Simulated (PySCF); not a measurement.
# C$_{5}$H$_{13}$OPSi$_{2}$: what the fields show

```xyz
22

C    -3.0325    0.0170    0.6065
C    -1.5432    0.2110    0.5070
O    -1.0093    1.2689    0.7881
C    -0.7474   -0.9181   -0.0063
C     0.6607   -0.8606    0.5640
Si    1.4884    0.8084    0.0891
C     3.3376    0.4336   -0.1991
P     0.6818    1.2582   -1.9960
Si   -0.6105   -0.5441   -1.9139
H    -3.4101   -0.4872   -0.2792
H    -3.2475   -0.6091    1.4716
H    -3.5317    0.9740    0.7351
H    -1.2434   -1.8734    0.1659
H     0.6237   -0.9734    1.6489
H     1.2506   -1.6913    0.1740
H     1.4019    1.9118    1.0425
H     3.4866   -0.2950   -0.9908
H     3.8646    1.3370   -0.4859
H     3.8082    0.0510    0.7004
H    -0.3079    2.1212   -1.5702
H    -1.9629   -0.3998   -2.4607
H     0.0317   -1.7208   -2.5046
```

Geometry: GFN2-xTB.

Level of theory: PBE0/pcSseg-1, SCF density, gas phase, non-relativistic in PySCF 2.14.0.

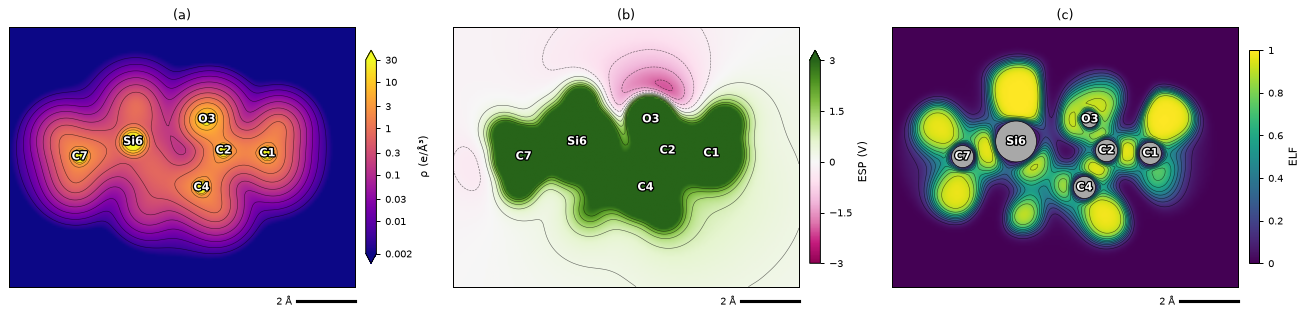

Figure 1. (a) total electron density; (b) electrostatic potential; (c) electron localisation function on the plane of atoms O3, C2 and C4. Grey discs cover the atomic cores in the ELF map.

Q: Describe what can be read from this map.

A: Atoms in the plane: C, O and Si.
C–O (1.22 Å): the density is about 3.2 e/Å³ at the midpoint; the ELF peaks at about 0.85 between the atoms: a multiple bond.
C–C (1.47 Å): ρ is about 1.8 e/Å³ halfway; the ELF peaks at about 0.95 between the atoms: localised, covalent bonding.
C–Si (1.91 Å): ρ is about 0.91 e/Å³ halfway; the ELF peaks at about 0.95 between the atoms, as expected for localised, covalent bonding.
C–C (1.51 Å): ρ at the midpoint is about 1.7 e/Å³; the ELF peaks at about 0.95 between the atoms; a covalent bond.
The ELF also peaks beside O3, away from the bonds: lone-pair regions.
In this plane, outside the dense part of the molecule, the potential is most negative (−2.0 V) near O3.

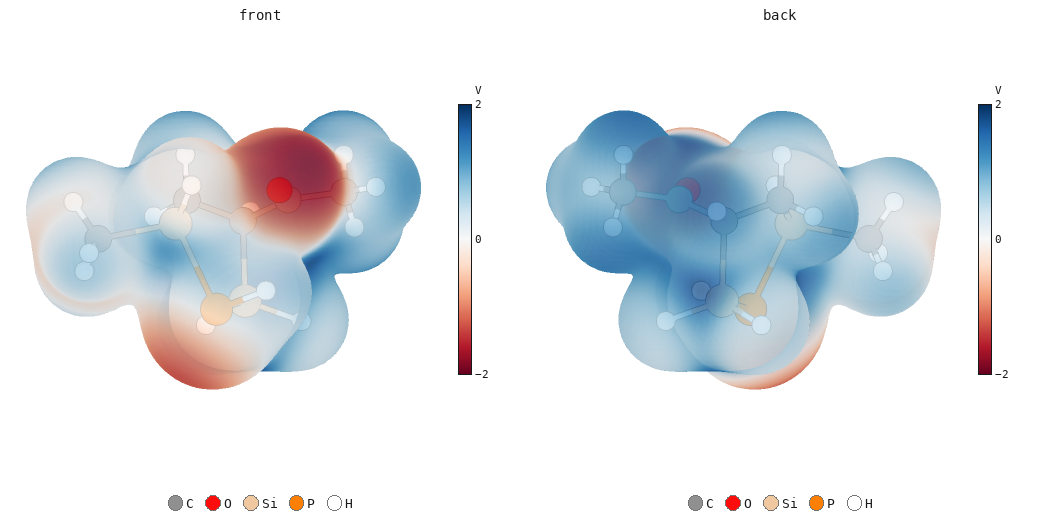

Figure 2. The electrostatic potential painted on the density surface at 0.004 e/bohr³, seen from the front and from behind; red is negative and blue positive.

Q: Which sites attract a positive test charge, and which a negative one?

A: A positive charge is drawn to the negative regions and a negative charge to the positive ones. The most negative region (about −1.7 V) lies over O3, the most positive (about +1.7 V) over C2 and Si9. O3 is a likely acceptor of a hydrogen bond.

Q: How polar is the molecule by this calculation?

A: Its dipole moment is 3.47 D.

The PBE0/pcSseg-1 NMR shielding run behind this (22 atoms in its input) took 2 min of wall time on one thread of Arm Neoverse N1, with a peak memory of 1.1 GiB. The host was shared, so the time is rough.
